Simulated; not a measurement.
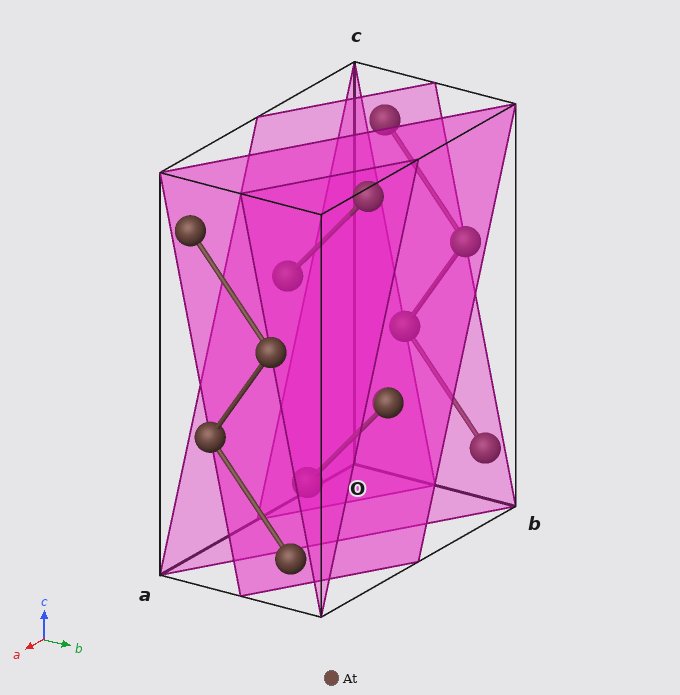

Crystal: At, the geometry relaxed at fixed volume with DFT LDA, scalar-relativistic, plane waves, PAW. Every member of one family of equally spaced planes, hx + ky + lz = a whole number, that cuts the unit cell is shaded (one member passes through the origin O, touching the cell only at an edge or corner). All values are computed from the atomic coordinates in the standard setting (tolerance 0.002 Å).

a = 7.993 Å, b = 4.483 Å, c = 10.052 Å, α = 90.00°, β = 90.00°, γ = 90.00°.

Q: Which (hkl) family is drawn?

A: (2 2 1); the opposite sign names the same planes. The member next to the origin meets the axes a at 1/2, b at 1/2, c at 1.

Q: What is the spacing?

A: d = 1.919 Å.

Q: Which atoms of the cell lie in these planes (within 0.03 Å)?

A: 4 of the 8 At.

Q: The space group is Cmce, No. 64. How many reflections hkl are equivalent to this one (itself included), and does it occur?

A: 8 reflections are equivalent in the Laue class mmm. The space group allows the reflection.

The LDA fixed-volume relaxation behind this (4 atoms in its input) took 71 s of wall time on 4 threads (processor not recorded). The program was a development build.
